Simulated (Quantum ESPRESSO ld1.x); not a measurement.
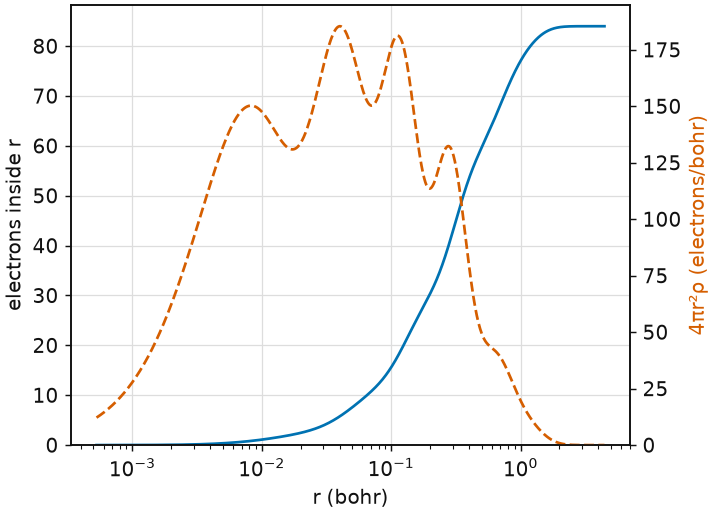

System: Am¹¹⁺ (Z = 95, 84 electrons), configuration [Xe] 4f14 5d10 5f2 6s2 6p2 (5f5/2: 2, 6p1/2: 2). Level of theory: Dirac Kohn-Sham, PBEsol, spin-unpolarised, spherical densities, point nucleus. Computed with Quantum ESPRESSO ld1.x 7.5.

```
 &input
    atom='Am',
    iswitch=1,
    rel=2,
    dft='PBESOL',
    config='[Hg] 5f2 6p2',
    rel_dist='energy',
    verbosity='high',
    lsmall=.true.,
    prefix='ld1',
    max_out_wfc=37,
    file_charge='ld1.rho',
 /
```

The plot shows the number of electrons inside radius r (solid) and the radial density 4πr²ρ (dashed).

### Read the plot.

The count levels off at 84 electrons. Half of them lie within 0.293 bohr, 90 % within 0.934 bohr and 99 % within 1.65 bohr. The radial density has minima at 0.0173, 0.0707 and 0.198 bohr, where the count stands at 2.1, 10.9 and 30.2; these part the shells that the density resolves.

Run time: the run behind this took 0.96 s of wall time on one thread (processor not recorded).
